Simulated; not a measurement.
# Layer-resolved density of states of K/Rh(110)

The density of states of K/Rh(110), projected onto the atoms of each layer (PBE, 4 × 6 k-points in the plane). Symbols along the top name the layers, the dashed line is the Fermi level. The brightest or darkest 1 % of values share one colour.

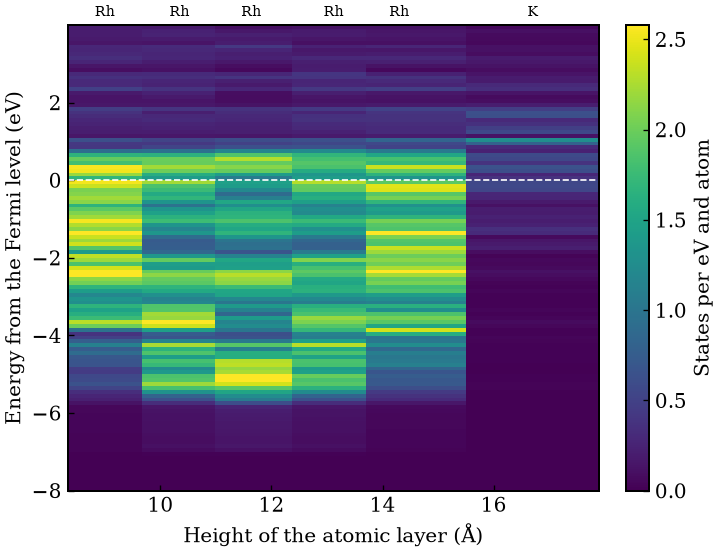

Within 1 eV of the Fermi level the Rh layer at 9.0 Å has the most states, 1.87 per eV and atom, and the K layer at 16.7 Å the fewest, 0.39. There is one K atom to 20.4 Å² of surface. K sits on the upper face alone. The lower face is bare.

Values given without a source come from calculations.

Measured cost: 12 min on 4 threads of Arm Neoverse V1, shared host (relaxation of atoms and DOS, PBE, KRh10, 22 atoms, k-mesh 4×6×1, cutoff 420 eV).
